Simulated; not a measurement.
# Run report: W3N2, single-point calculation

System: W3N2 (P-3m1, 5 atoms in the cell).
Method: DFT PBE, scalar-relativistic, plane waves, PAW, spin-polarised.

The structure was built on a prototype by a generator; it need not be a known phase. It belongs to a series of runs on one base structure; here: A-type sesquioxide type (P-3m1, No. 164). Figures and captions count atoms from 1; the log counts them from 0 in places.

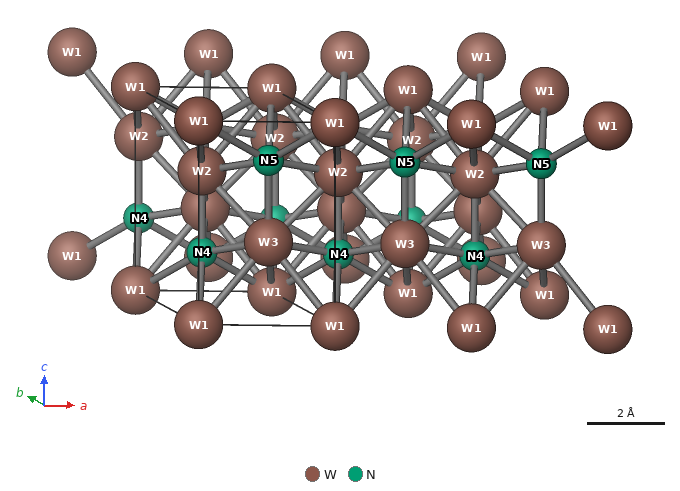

**Figure 1.** The structure (ball-and-stick view of the cell of the calculation, repeated 3 × 2 × 1, seen at an oblique angle; atoms are numbered from 1 in the order of the input).

## Summary

```csv
quantity,value
outcome,converged
space group (tolerance 0.01 Å),P-3m1 (164)
electrons treated,52
free energy,−31918.1069 eV
Fermi energy,20.991 eV
gap on the k-point mesh,none (metallic)
net moment of the cell,0.00 μB
integrated absolute moment,0.00 μB
pressure,1.62 GPa
largest force (length of the vector),3.182 eV/Å
hardware,"1 thread of Arm Neoverse N1, 60 GiB of memory available, shared host"
wall time,11 s
peak memory,0.36 GiB
```

## Remarks

The program warns: spin is on but no starting moments are given; the state was not tested for a lower one. Spin–orbit coupling is left out, which matters for W.

## The input
```yaml
crystal:
  lattice:
    - [3.559482716, 0.0, 0.0]
    - [-1.779741358, 3.0826024564, 0.0]
    - [0.0, 0.0, 5.537976916]
  atoms:
    - { symbol: W, position: [0.0, 0.0, 0.0] }
    - { symbol: W, position: [0.3333333333, 0.6666666667, 0.645] }
    - { symbol: W, position: [0.6666666667, 0.3333333333, 0.355] }
    - { symbol: "N", position: [0.3333333333, 0.6666666667, 0.245] }
    - { symbol: "N", position: [0.6666666667, 0.3333333333, 0.755] }
basis:
  ecutwfc: 420
kpoints:
  mp_grid: { grid: [6, 6, 4] }
hamiltonian:
  xc: pbe
scf:
  occupations: { method: gaussian, width: 0.1 }
  lower_state_search: "off"
output:
  forces: true
  stress: true
  eigenvalues: true
  populations: true
magnetization:
  spin_polarized: true
```

Launched with:
```bash
dft run input.yaml --threads 1 --pin off --max-ram 2560MiB --backend cpu --events-out ev --progress --plain --runs-dir out
```

## Log
```
band count auto-derived: 37 (N_el = 52.0; filled up to band 26; 32 by the electrons, moments and atoms)
Engine: dft, aarch64-unknown-linux-gnu
Pseudopotentials: kind: paw
Pseudopotential: W, paw, valence charge 14, recommended cutoff 420 eV (normal), W.paw
Pseudopotential: N, paw, valence charge 5, recommended cutoff 420 eV (normal), N.paw
Functional definition: PBE
  parameter kappa = 0.804
  parameter beta = 0.06672455060314922
  exchange = pbe_x(kappa = kappa, mu = beta*pi^2/3)
  correlation = pbe_c(beta = beta)
Crystal: 5 atoms, lattice volume = 60.765 Å³
Basis set: ecut = 420 eV, 1153 PW (Γ), exchange–correlation on 48×48×80 points (8 copies of the dense FFT grid, shifted against one another)
Bands: 37, of which v1, the nominal top of the filled ones, is band 26 counted from 1 (25 counted from 0)
Symmetry: 12 space group operations
Space group: P-3m1 (ITA 164), of the structure as read, at distance tolerance 3.9e-5 Å
k-points: 24 of 144
Non-local potential: W, projectors of the file, l = 0: 3, l = 1: 2, l = 2: 2, l = 3: 1
Non-local potential: N, projectors of the file, l = 0: 2, l = 1: 2, l = 2: 1
PAW form: soft (Blöchl's): semilocal exchange-correlation on the pseudo side does not see the compensation charge
PAW one-centre angular grid: W, 590 points (default); XC on 64 Gauss nodes
PAW one-centre angular grid: N, 110 points (default); XC on 64 Gauss nodes
Initial density: superposition of atomic densities (chi_scale 0.1, normalization cell, long waves kept (reshape's long-wave potential 0.01 eV rms))
Initial wavefunctions: pseudopotential atomic-orbital guess
Functional: x = pbe(κ = 0.804, μ = 0.2195149727645171), c = pbe(β = 0.06672455060314922)
SCF iter   1: F=—  HF=-31918.746885 eV  |F-HF|=—  |Δ(HF+E_count)|=         —  Δρ=3.33e-2 (↑3.33e-2 ↓3.33e-2)  dr2=4.48e0  dr2_m=0.00e0  M=0.000 μB ∫|m|=0.000 μB  β_m=0.30  ethr=3.10e-3  ⟨swp⟩=5.6  Hψ=3751  notcnv=0  defer=4
preconditioner: auto → Kerker (q_TF=auto, 2.658 Å⁻¹)  [metal: Δε(μ)=0.059 eV  Ē_g=9.459 eV  σ=0.100 eV  W_gap=0.31  n_scr=22 (ndim 8)  ℏωp=25.2 eV  f_vac=0.000  D(μ)=2.98/eV (n_scr^D=22)]
spin=Collinear: Kerker preconditioning applied to the charge; magnetization (m = ρ↑ − ρ↓) channel mixes plain (no charge-response kernel on spin).
SCF iter   2: F=—  HF=-31918.259961 eV  |F-HF|=—  |Δ(HF+E_count)|=   4.87e-1  Δρ=2.03e-2 (↑2.03e-2 ↓2.03e-2)  dr2=1.11e0  dr2_m=0.00e0  M=0.000 μB ∫|m|=0.000 μB  β_m=0.45  ethr=3.10e-3  ⟨swp⟩=2.0  Hψ=1265  notcnv=0  defer=70
SCF iter   3: F=—  HF=-31914.557484 eV  |F-HF|=—  |Δ(HF+E_count)|=    3.70e0  Δρ=5.81e-2 (↑5.81e-2 ↓5.39e-2)  dr2=3.33e-1  dr2_m=1.68e0  M=5.037 μB ∫|m|=5.037 μB  ethr=2.13e-3  ⟨swp⟩=2.0  Hψ=1095  notcnv=0  defer=69
Mixer restart at iter 3: flushing history
SCF iter   4: F=—  HF=-31917.384228 eV  |F-HF|=—  |Δ(HF+E_count)|=         —  Δρ=3.49e-2 (↑3.49e-2 ↓3.40e-2)  dr2=1.60e-1  dr2_m=6.09e-1  M=1.870 μB ∫|m|=1.882 μB  β_m=0.45  ethr=6.41e-4  ⟨swp⟩=3.8  Hψ=4081  notcnv=0  defer=157
SCF iter   5: F=—  HF=-31917.702285 eV  |F-HF|=—  |Δ(HF+E_count)|=   3.18e-1  Δρ=2.58e-2 (↑2.58e-2 ↓2.41e-2)  dr2=9.11e-2  dr2_m=3.30e-1  M=1.338 μB ∫|m|=1.353 μB  β_m=0.72  ethr=3.08e-4  ⟨swp⟩=1.7  Hψ=2097  notcnv=0  defer=117
SCF iter   6: F=—  HF=-31918.038132 eV  |F-HF|=—  |Δ(HF+E_count)|=   3.36e-1  Δρ=1.15e-2 (↑9.40e-3 ↓1.15e-2)  dr2=1.09e-1  dr2_m=4.88e-2  M=0.557 μB ∫|m|=0.614 μB  β_m=0.85  ethr=1.75e-4  ⟨swp⟩=2.0  Hψ=2848  notcnv=0  defer=117
SCF iter   7: F=—  HF=-31918.101287 eV  |F-HF|=—  |Δ(HF+E_count)|=   6.32e-2  Δρ=2.71e-3 (↑2.71e-3 ↓2.43e-3)  dr2=1.50e-3  dr2_m=3.25e-3  M=0.087 μB ∫|m|=0.170 μB  β_m=0.92  ethr=1.75e-4  ⟨swp⟩=2.5  Hψ=2930  notcnv=0  defer=114
SCF iter   8: F=—  HF=-31918.105827 eV  |F-HF|=—  |Δ(HF+E_count)|=   4.54e-3  Δρ=1.10e-3 (↑1.07e-3 ↓1.10e-3)  dr2=1.18e-4  dr2_m=6.25e-4  M=0.049 μB ∫|m|=0.079 μB  β_m=0.96  ethr=2.89e-6  ⟨swp⟩=2.0  Hψ=3174  notcnv=0  defer=109
Mixer restart at iter 8: flushing history
SCF iter   9: F=—  HF=-31918.106975 eV  |F-HF|=—  |Δ(HF+E_count)|=         —  Δρ=1.28e-4 (↑1.28e-4 ↓1.28e-4)  dr2=2.70e-5  dr2_m=0.00e0  M=0.000 μB ∫|m|=0.000 μB  β_m=0.96  ethr=2.26e-7  ⟨swp⟩=4.3  Hψ=2343  notcnv=0  defer=35
SCF iter  10: F=—  HF=-31918.106943 eV  |F-HF|=—  |Δ(HF+E_count)|=   3.18e-5  Δρ=6.56e-5 (↑6.56e-5 ↓6.56e-5)  dr2=2.39e-5  dr2_m=0.00e0  M=0.000 μB ∫|m|=0.000 μB  β_m=0.88  ethr=5.19e-8  ⟨swp⟩=2.0  Hψ=1350  notcnv=0  defer=35
SCF iter  11: F=—  HF=-31918.106942 eV  |F-HF|=—  |Δ(HF+E_count)|=   1.74e-6  Δρ=3.27e-5 (↑3.27e-5 ↓3.27e-5)  dr2=5.86e-6  dr2_m=0.00e0  M=0.000 μB ∫|m|=0.000 μB  β_m=0.80  ethr=4.59e-8  ⟨swp⟩=1.9  Hψ=922  notcnv=0  defer=35
SCF iter  12: F=—  HF=-31918.106941 eV  |F-HF|=—  |Δ(HF+E_count)|=   4.36e-7  Δρ=1.47e-5 (↑1.47e-5 ↓1.47e-5)  dr2=9.62e-7  dr2_m=0.00e0  M=0.000 μB ∫|m|=0.000 μB  β_m=0.80  ethr=1.13e-8  ⟨swp⟩=1.0  Hψ=827  notcnv=0  defer=35
SCF iter  13: F=-31918.106941 eV  HF=-31918.106941 eV  |F-HF|=6.44e-8  |Δ(HF+E_count)|=   1.12e-7  Δρ=3.59e-6 (↑3.59e-6 ↓3.59e-6)  dr2=7.44e-8  dr2_m=0.00e0  M=0.000 μB ∫|m|=0.000 μB  ethr=1.92e-10  ⟨swp⟩=8.3  Hψ=3290  notcnv=0
SCF 1 converged in 13 iterations: F = -31918.106941 eV  dr2 = 7.44e-8
  greatest PAW one-centre occupation: 0.999 electrons in one spin orbital (limit 2), on the W atom at site 2 (counted from 0), in its partial waves of l = 0
```

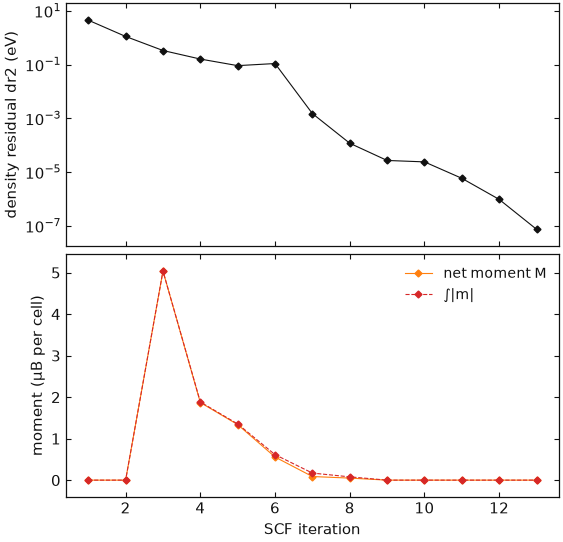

**Figure 2.** Convergence of the self-consistent field: density residual dr2 and magnetic moment against the SCF iteration. The residual falls almost steadily, with no more than small rises. The net moment starts and ends at 0.0 μB per cell, with excursions between 0.0 and 5.0 on the way, and ∫|m| falls to zero.

```
SCF converged after 13 iterations
Magnetization: 0.0000 μB (26.0000 up, 26.0000 down)
Absolute magnetization: 0.0000 μB (∫|ρ↑−ρ↓|)
Spin contamination: 0.0000 ħ² per cell (⟨S²⟩ above its minimum at these occupations)
Per-site moments (μB) at R_I (Å): [(0.0, 1.0158078434826228), (0.0, 0.8841755316764449), (0.0, 0.8841755316764448), (0.0, 0.8841755316764448), (0.0, 0.8841755316764449)]
Free energy (F): -31918.106941 eV
Harris-Foulkes:  -31918.106941 eV  (|F-HF|=6.44e-8)
Internal energy: -31918.092197 eV  (E = F + TS)
E sigma→0 (E₀):  -31918.099569 eV
Entropy (-TS):   -0.014744 eV (-2.949 meV/atom)
Fermi energy:    20.990848 eV
--- Per-component energies (eV) ---
  E_band       = -240.812421
  E_kinetic    = 1617.342210
  E_local      = -2277.247762  (includes V_loc(G=0)·N_el)
  E_nonlocal   = 97.021576
  E_hartree    = 802.554194
  E_xc         = -920.277743
  E_vxc        = -868.494687  (∫ρ·V_xc dr)
  E_paw        = -25942.882065  (= ΣΔE_a)
  E_vpaw       = -414.545072  (= ΣTr[D̂ρ^β])
  E_aug_tail   = 0.000033  (compensation charges beyond the density's cutoff)
  E_ewald      = -5294.602641
  E_smearing   = -0.014744  (= −TS)
  E_closure    = 0.000000  (closes the sum)
  Σ components = -31918.106941   (vs F -31918.106941, Δ=0.00e0)
--- Forces (eV/Å), atoms counted from 1 ---
  atom   1  W     -0.00000000    -0.00000000     0.00000000
  atom   2  W      0.00000000     0.00000000     3.18161535
  atom   3  W     -0.00000000    -0.00000000    -3.18161535
  atom   4  N      0.00000000     0.00000000     0.52477662
  atom   5  N     -0.00000000    -0.00000000    -0.52477662
  max |Σ_I F_I| component: 9.99e-16 eV/Å
--- Stress (GPa, compression-positive) ---
       -5.397377      -0.000000       0.000000
       -0.000000      -5.397377      -0.000000
        0.000000      -0.000000      15.650713
  P = ⅓ Tr σ = 1.6187 GPa (16.187 kbar)
--- Band table (eV; the first three rows and the last of 48) ---
  k-point 0 ↑: bands = ["-53.9824", "-53.7148", "-53.5525", "-18.3352", "-18.2882", "-18.2602", "-18.2602", "-18.2505", "-18.2505", "-17.7383", "-17.7383", "-17.5321", "3.1425", "4.2967", "12.7965", "13.5032", "13.5032", "13.5476", "13.5476", "14.6809", "16.5375", "16.5375", "18.1646", "19.2736", "21.4781", "21.4781", "22.0292", "22.0292", "22.5027", "22.5027", "22.5774", "22.7421", "23.2333", "23.2333", "23.8729", "26.4996", "26.4996"]
  k-point 1 ↑: bands = ["-53.9812", "-53.7178", "-53.5506", "-18.4603", "-18.3265", "-18.3265", "-18.1695", "-18.1695", "-18.1045", "-17.7533", "-17.7533", "-17.5933", "3.3365", "4.1613", "12.1836", "13.0151", "13.0151", "14.0979", "14.0979", "14.8628", "17.0069", "17.0069", "18.6970", "19.7608", "19.8541", "19.8541", "21.0786", "21.0786", "21.3219", "23.2121", "23.9279", "23.9279", "24.5516", "24.5516", "24.5932", "26.3787", "26.3787"]
  k-point 2 ↑: bands = ["-53.9800", "-53.7208", "-53.5487", "-18.5121", "-18.3531", "-18.3531", "-18.1262", "-18.1262", "-17.9623", "-17.7701", "-17.7701", "-17.6863", "3.7766", "3.7796", "11.7317", "12.8173", "12.8173", "14.3708", "14.3708", "14.8999", "18.2090", "18.2090", "18.2147", "18.2147", "19.1853", "19.9461", "20.4549", "20.4549", "22.0799", "22.1001", "24.4333", "24.4333", "24.9368", "26.0826", "26.0826", "26.2066", "26.2066"]
  k-point 23 ↓: bands = ["-53.9729", "-53.6326", "-53.6326", "-18.6258", "-18.6258", "-18.6105", "-18.1358", "-18.1358", "-18.0169", "-17.7272", "-17.6052", "-17.6052", "4.4921", "4.4921", "13.1042", "13.1042", "13.3098", "14.4178", "14.4178", "15.1823", "16.6079", "18.1448", "18.1578", "18.1578", "18.8196", "22.0555", "22.0555", "22.0616", "22.3315", "22.3315", "23.1197", "23.1197", "24.0463", "24.0463", "25.6595", "28.1525", "28.5582"]
--- Löwdin populations: 5 sites ---
  site symbol       q [e]    m [muB]
     0      W     13.4581     0.0000
     1      W     13.4822     0.0000
     2      W     13.4822     0.0000
     3      N      5.6405     0.0000
     4      N      5.6405     0.0000
  spilling = 0.005701 (of n_electrons = 52.000000)
```

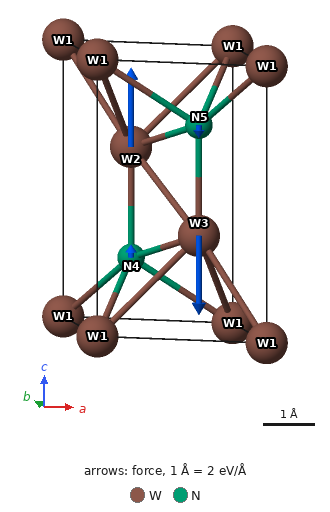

**Figure 3.** Forces on the atoms as blue arrows (ball-and-stick view of the cell of the calculation, seen slightly off an axis; atoms are numbered from 1 in the order of the input). The largest act on W2, W3 (3.18 eV/Å). The geometry is not a stationary point of this energy.
